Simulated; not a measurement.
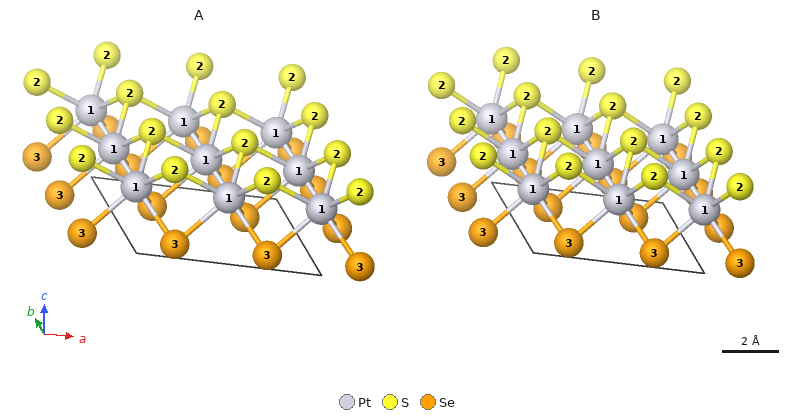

Two geometries of a slab of composition PtSeS (coarse preliminary run), drawn at one scale. One is the start of a relaxation, the other its converged end. Style: ball-and-stick. Shown: the 2 × 2 repeat of the cell, outlined in the plane, without the vacuum, from a free direction.

These are results of DFT PBE+D3(BJ), scalar-relativistic, plane waves, PAW, not measurements. Settings: plane-wave cutoff 420 eV; k-point mesh 9 × 9 × 1; occupations gaussian; smearing width 0.1 eV; no spin polarisation; cell and atoms relaxed; force threshold 0.05 eV/Å; at most 80 steps.

**Which of the two is the end point?**

Structure A is the relaxed one. The largest move relative to the cell and the layer's centre is that of Pt1, 0.10 Å along the normal (+c). Largest moves by element: Pt 0.10 Å, S 0.09 Å, Se 0.01 Å. In the plane the drawn cell goes a 6.437 → 6.966 Å (+8.2 %), b 6.437 → 6.966 Å (+8.2 %). Some distances before and after: Pt1–Se3 2.395 → 2.587 Å, Pt1–S2 2.395 → 2.407 Å. Among the angles between lasting bonds that change: Pt1–S2–Pt1 84.4° → 92.7°, S2–Pt1–S2 84.4° → 92.7°, S2–Pt1–Se3 78.2° → 72.3°. Over 7 accepted moves (9 points after the start) the energy falls by 0.636 eV per cell of the calculation. The largest force component goes from 3 to 0.0015 eV/Å. At 2 points the geometry stayed and the basis and grid were re-selected for the new cell (energy shift of 2.9 meV per cell of the calculation at most each time). The run took of the order of 110 core-seconds on a shared host.
